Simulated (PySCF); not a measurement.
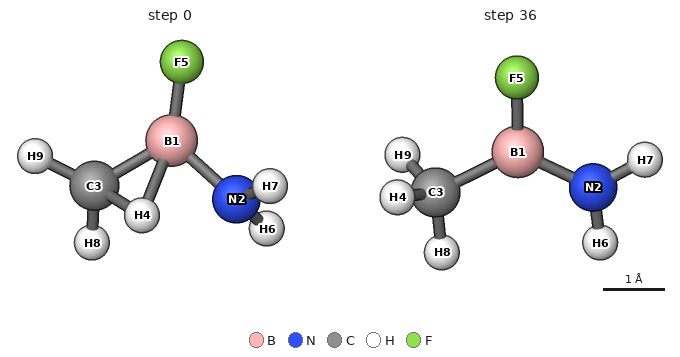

The structure of CH$_{5}$BFN (started from a transition state, displaced along its imaginary mode) before (left) and after (right) a relaxation, at one scale.

A ball-and-stick model, seen at a tilt.

Theory: PySCF, RKS PBE0-D4/def2-TZVP, density fitting. 

> What changed between the two?

The atom that moves furthest after the best rigid fit is H4 (1.45 Å). Largest moves by element: H 1.45 Å, F 0.69 Å, N 0.40 Å, B 0.40 Å, C 0.17 Å. Among the contacts that change: B1–H4 1.501 → 2.199 Å, C3–H4 1.258 → 1.094 Å, B1–N2 1.494 → 1.396 Å, B1–C3 1.494 → 1.566 Å. Among the angles between lasting bonds that change: B1–C3–H4 65.4° → 110.2°, H4–C3–H9 135.1° → 106.2°, H4–C3–H8 90.4° → 108.1°. The energy falls by 260.2 kJ/mol in 36 geometry steps.

Time and hardware: the PBE0-D4/def2-TZVP run behind this (9 atoms in its input) took 4.9 min on 4 threads of virtual AMD Turin. The host was shared with other jobs, which can slow a run.
